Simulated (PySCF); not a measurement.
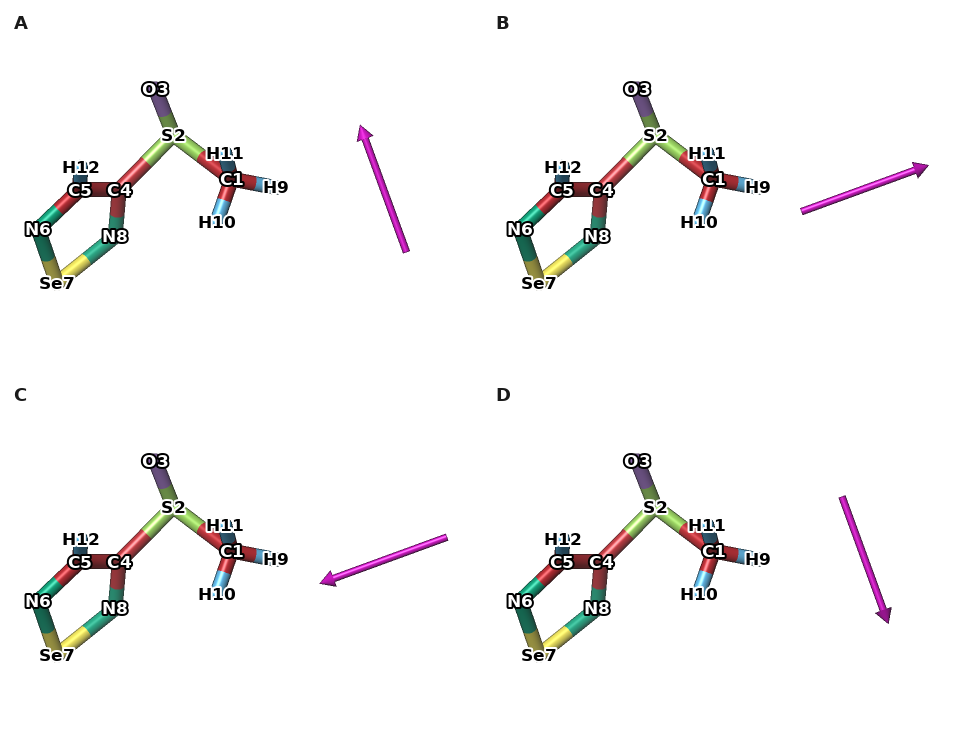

The same molecule four times, each with an arrow. Geometry: a frame of a GFN2-xTB molecular-dynamics simulation, not a minimum. Properties computed with PBE0/pcSseg-1, gas phase (PySCF 2.14.0).

### Which arrow points along the dipole moment, from the negative to the positive end?

D. The dipole moment is 3.61 D; it points from the side of O3 to the side of Se7, H10 (the outermost atoms at the two ends).

The PBE0/pcSseg-1 NMR shielding run behind this (12 atoms in its input) took 38 s (wall time) on one thread (processor not recorded).
